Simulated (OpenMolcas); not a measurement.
# Excited-state calculation of AlO (part 1 of 3)

AlO (oxoaluminum), multiplicity 2, SMILES [O]=[Al], computed with CASPT2/ANO-S-VTZP (OpenMolcas 26.06).

The geometry comes from this level: PBE0-D4/def2-TZVP.

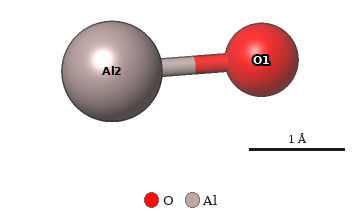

Figure 1. The input geometry (ball-and-stick view, seen at a tilt; atoms are numbered from 1 in the order of the input). Sticks mark near contacts. Bond lengths as drawn: Al–O 1.62 Å.

### The input
```
* AlO CASPT2

&GATEWAY
 COORD
 2
 angstrom
 O        0.000000       0.000000      -0.024920
 Al       0.000000       0.000000       1.594970
 BASIS=ANO-S-VTZP
 GROUP=NoSym
 RICD

&SEWARD

&RASSCF
 FILEORB=$CurrDir/step2.RasOrb
 SPIN=2
 NACTEL=9 0 0
 INACTIVE=6
 RAS2=8
 CIROOT=3 3 1
 ORBLISTING=Nothing
 ORBAPPEAR=Compact

&CASPT2
 MULTISTATE=all
 IPEA=0.25
 IMAGINARY=0.3
```

Launch command:
```bash
export MOLCAS_MEM=1860
pymolcas step11.input > step11.log
```

### Output
```
--- Start Module: gateway ---

                                              &GATEWAY

                       available to each process: 1.9 GB of memory, 1 thread

++    Symmetry information:
      ---------------------

                    Character Table for C1

                             E
                    a        1  x, y, xy, Rz, z, xz, Ry, yz, Rx, I
--

++    Basis set information:
      ----------------------

      Basis set label: O.ANO-S...4S3P2D.

      Electronic valence basis set:
      ------------------
      Associated Effective Charge   8.000000 au
      Associated Actual Charge      8.000000 au
      Nuclear Model: Point charge

      Shell  nPrim  nBasis  Cartesian Spherical Contaminant
         s      10       4        X
         p       6       3        X
         d       3       2                 X

      Basis set label: AL.ANO-S...5S4P2D.

      Electronic valence basis set:
      ------------------
      Associated Effective Charge  13.000000 au
      Associated Actual Charge     13.000000 au
      Nuclear Model: Point charge

      Shell  nPrim  nBasis  Cartesian Spherical Contaminant
         s      13       5        X
         p      10       4        X
         d       4       2                 X
--

++    Molecular structure info:
      -------------------------

                    ************************************************
                    **** Cartesian Coordinates / bohr, angstrom ****
                    ************************************************

     Center  Label                x              y              z                     x              y              z
        1      O1               0.000000       0.000000      -0.047092              0.000000       0.000000      -0.024920
        2      AL2              0.000000       0.000000       3.014056              0.000000       0.000000       1.594970
--

            Nuclear Potential Energy             33.97417720 au

--- Stop Module: gateway /rc=_RC_ALL_IS_WELL_ ---

--- Start Module: seward ---

                                              &SEWARD

                       available to each process: 1.9 GB of memory, 1 thread

               SEWARD will generate:
                  Multipole Moment integrals up to order  2
                  Kinetic Energy integrals
                  Nuclear Attraction integrals (point charge)
                  One-Electron Hamiltonian integrals
                  Velocity integrals
                  Orbital angular momentum around (  0.0000   0.0000   1.8748 )
                  Velocity quadrupole around (  0.0000   0.0000   1.8748 )
                  RI decomposed two-electron repulsion integrals stored Cholesky style
                   - acCD auxiliary basis
                   - CD Threshold:   1.00E-04

                   Integrals are discarded if absolute value <: 1.00E-14
                   Integral cutoff threshold is set to       <: 1.00E-16

            Nuclear Potential Energy             33.97417720 au

      Basis set specifications :
      Symmetry species         a
      Basis functions           50

--- Stop Module: seward /rc=_RC_ALL_IS_WELL_ ---

--- Start Module: rasscf ---

                                              &RASSCF

                       available to each process: 1.9 GB of memory, 1 thread

      Header of the ONEINT file:
      --------------------------

      OrdInt status: non-squared

      Cartesian coordinates in angstrom:
      -----------------------------------------------------
      No.  Label        X            Y            Z
      -----------------------------------------------------
       1   O1         0.00000000   0.00000000  -0.02492000
       2   AL2        0.00000000   0.00000000   1.59497000
      -----------------------------------------------------
      Nuclear repulsion energy =   33.97417720

++    Wave function specifications:
      -----------------------------

      Number of closed shell electrons          12
      Number of electrons in active shells       9
      Max number of holes in RAS1 space          0
      Max nr of electrons in RAS3 space          0
      Number of inactive orbitals                6
      Number of active orbitals                  8
      Number of secondary orbitals              36
      Spin quantum number                      0.5
      State symmetry                             1
--

++    Orbital specifications:
      -----------------------

      Symmetry species                           1
                                                 a
      Frozen orbitals                            0
      Inactive orbitals                          6
      Active orbitals                            8
      RAS1 orbitals                              0
      RAS2 orbitals                              8
      RAS3 orbitals                              0
      Secondary orbitals                        36
      Deleted orbitals                           0
      Number of basis functions                 50
--

++    CI expansion specifications:
      ----------------------------

      Number of CSFs                          2352
      Number of determinants                  3920
      Number of root(s) required                 3
      Root chosen for geometry opt.              3
      CI roots used                              1     2     3
      weights                                0.333 0.333 0.333
      highest root included in the CI            3
      max. size of the explicit Hamiltonian    200
--

++    Optimization specifications:
      ----------------------------

      RASSCF algorithm: LK RI/DF
      Maximum number of macro iterations       200
      Maximum number of SX iterations          100
      Threshold for RASSCF energy            1.000E-08
      Threshold for max MO rotation          1.000E-01
      Threshold for max BLB element          1.000E-04
      Level shift parameter                  5.000E-01
      Make Quasi-Newton update
--

      The MO-coefficients are taken from the file:
      step2.RasOrb
      Title: RASSCF average (pseudo-natural) orbitals

      Total molecular charge    0.00

      ************************************************************************************************************************
      *                                            Wave function control section                                             *
      ************************************************************************************************************************

                                         RASSCF iterations: Energy and convergence statistics
                                         ----------------------------------------------------

          iter iter root      energy       change     param      element    value   shift minimum  type update hh:mm:ss
 Nr of preliminary CI iterations:   5
        1   1   40    0  -316.82666518    0.00E+00   4.09E-02   11  35 1  6.65E-02*  0.17   0.00    SX    NO    0:00:00
        2   4   13    0  -316.84166587   -1.50E-02*  3.42E-02   11  35 1  2.93E-02*  0.15   0.00    SX    NO    0:00:00
        3   4   11    0  -316.84479248   -3.13E-03*  2.94E-02   11  35 1  1.52E-02*  0.15   0.00    SX    NO    0:00:00
        4   5   12    0  -316.84591515   -1.12E-03*  2.15E-02   11  35 1  8.56E-03*  0.15   0.00    SX    NO    0:00:00
        5   5   12    0  -316.84640296   -4.88E-04*  2.85E-02   11  35 1  5.10E-03*  0.15   2.50    LS   YES    0:00:00
        6   5   13    0  -316.84675887   -3.56E-04*  1.73E-02   10  35 1  1.51E-03*  0.15   1.65    LS   YES    0:00:00
        7   5   13    0  -316.84682219   -6.33E-05*  6.31E-03   11  18 1 -1.75E-03*  0.15   1.07    QN   YES    0:00:00
        8   5   12    0  -316.84686024   -3.80E-05*  8.66E-03   11  18 1 -1.17E-03*  0.15   2.43    LS   YES    0:00:00
        9   5   11    0  -316.84688064   -2.04E-05* -3.01E-03   11  44 1 -1.31E-03*  0.15   1.06    QN   YES    0:00:00
       10   4   10    0  -316.84688605   -5.41E-06* -2.62E-03   11  44 1 -5.28E-04*  0.15   1.88    LS   YES    0:00:00
       11   5   11    0  -316.84688762   -1.57E-06* -9.48E-04   10  44 1 -4.21E-04*  0.15   1.04    QN   YES    0:00:00
       12   5   10    0  -316.84688860   -9.79E-07* -5.21E-04   10  44 1 -2.06E-04*  0.15   1.55    LS   YES    0:00:00
       13   5   10    0  -316.84688874   -1.43E-07* -3.32E-04   11  44 1  1.55E-04*  0.15   1.01    QN   YES    0:00:00
       14   3    8    0  -316.84688883   -8.66E-08* -1.66E-04   11  30 1 -4.65E-05   0.15   1.50    LS   YES    0:00:00
       15   3    8    0  -316.84688884   -1.08E-08* -1.65E-04    2  50 1 -7.20E-05   0.15   1.00    QN   YES    0:00:00
       16   3    7    0  -316.84688885   -1.30E-08* -1.41E-04    2  50 1 -2.26E-05   0.15   1.40    QN   YES    0:00:00
       17   3    6    0  -316.84688885   -3.79E-09  -9.14E-05    2  50 1  1.09E-05   0.15   1.39    QN   YES    0:00:00
      Convergence after 17 iterations
       18   2    6    0  -316.84688886   -1.18E-09  -9.14E-05    2  50 1  8.91E-06   0.15   1.39    QN   YES    0:00:00

      ************************************************************************************************************************
                                                      Wave function printout:
                       occupation of active orbitals, and spin coupling of open shells (u,d: Spin up or down)
      ************************************************************************************************************************

      Note: transformation to natural orbitals
      has been made, which may change the order of the CSFs.

      printout of CI-coefficients larger than  0.05 for root  1
      energy=    -316.866460
      conf/sym  11111111     Coeff  Weight
             1  2222u000  -0.96720 0.93548
            17  222uu00d  -0.05131 0.00263
            27  22u2u0d0  -0.06213 0.00386
            39  2u22ud00   0.06213 0.00386
            91  22ud20u0   0.05297 0.00281
           109  2u2d2u00  -0.05297 0.00281
           155  2202u020  -0.07550 0.00570
           174  2ud2uud0   0.05824 0.00339
           210  2022u200  -0.07550 0.00570
           272  22uu20d0  -0.05733 0.00329
           293  2u2u2d00   0.05733 0.00329
           346  2uu2udd0   0.05314 0.00282

      printout of CI-coefficients larger than  0.05 for root  2
      energy=    -316.837103
      conf/sym  11111111     Coeff  Weight
            21  22u22000  -0.98196 0.96424
           151  220220u0  -0.05690 0.00324
           834  2u022du0   0.07251 0.00526
           903  20u22200  -0.07942 0.00631

      printout of CI-coefficients larger than  0.05 for root  3
      energy=    -316.837103
      conf/sym  11111111     Coeff  Weight
            37  2u222000  -0.98196 0.96424
           209  20222u00   0.05690 0.00324
           838  2u022020   0.07942 0.00631
           906  20u22ud0  -0.07103 0.00505

      Natural orbitals and occupation numbers for root  1
      sym 1:   1.995429   1.963243   1.963243   1.970009   1.012339   0.037367   0.037367   0.021003

      Natural orbitals and occupation numbers for root  2
      sym 1:   1.996975   1.971396   0.991697   1.998251   1.979660   0.028867   0.012540   0.020614

      Natural orbitals and occupation numbers for root  3
      sym 1:   1.996975   0.991697   1.971396   1.998251   1.979660   0.012540   0.028867   0.020614

      ************************************************************************************************************************
      *                                                    Final results                                                     *
      ************************************************************************************************************************

++    Final optimization conditions:
      ------------------------------

      Average CI energy                            -316.84688886
      RASSCF energy for state  3                   -316.83710321
      Super-CI energy                                -0.00000000
      RASSCF energy change                            0.00000000
      Max change in MO coefficients               1.603E-04
      Max non-diagonal density matrix element    -9.138E-05
      Maximum BLB matrix element                  8.910E-06
      (orbital pair   2,  50 in symmetry   1)
      Norm of electronic gradient            6.259E-02
--

      Final state energy(ies):
      ------------------------

::    RASSCF root number  1 Total energy:   -316.86646013
::    RASSCF root number  2 Total energy:   -316.83710322
::    RASSCF root number  3 Total energy:   -316.83710321
      Von Neumann Entropy (Root   1) =  0.85811

      Mulliken population analysis for root number:  1
      -----------------------------------------------

++    Molecular charges:
      ------------------

      Mulliken charges per centre
      ---------------------------

                O1      AL2
      Total    8.8258 12.1742

      N-E     -0.8258  0.8258

      Total electronic charge=   21.000000

      Total            charge=   -0.000000
--

      Expectation values of various properties for root number:  1
      -----------------------------------------------------------

++    Molecular properties:
      ---------------------
```

Run time: the OpenMolcas run behind this (2 atoms in its input) took 8.4 s (wall time) on one thread of Arm Neoverse V2. The host was shared, so the time is rough.
